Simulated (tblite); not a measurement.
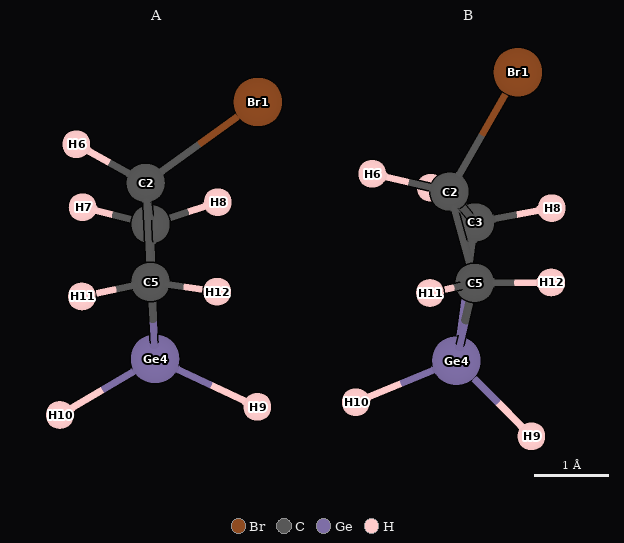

Two geometries of C₃H₇BrGe, drawn at one scale. One is the start of a relaxation, the other its converged end. A ball-and-stick model, seen from a free direction.

Theory: GFN2-xTB geometry optimisation, gas phase (tblite). 

### Which of the two is the end point?

Structure B is the relaxed one. The atom that moves furthest after the best rigid fit is Br1 (0.83 Å). Largest moves by element: Br 0.83 Å, H 0.67 Å, C 0.18 Å, Ge 0.15 Å. Some distances before and after: C3–Ge4 1.921 → 1.993 Å, Ge4–C5 1.932 → 1.994 Å, Ge4–H9 1.563 → 1.506 Å, Br1–C2 1.938 → 1.978 Å. Bond angles that change, for instance: H9–Ge4–H10 121.4° → 109.2°, Ge4–C5–H11 111.2° → 123.0°, Ge4–C3–H7 111.7° → 123.0°. Among other motions, torsion angles change about C2–C5 by about 30°, C2–C3 by about 30°, C3–Ge4 by about 20°. Over 59 geometry steps the energy falls by 11.9 kcal/mol.

Run time: the GFN2-xTB geometry optimisation behind this (12 atoms in its input) took 0.32 s of wall time on one thread of Arm Neoverse V1, with a peak memory of 0.18 GiB. The host was shared, so the time is rough.
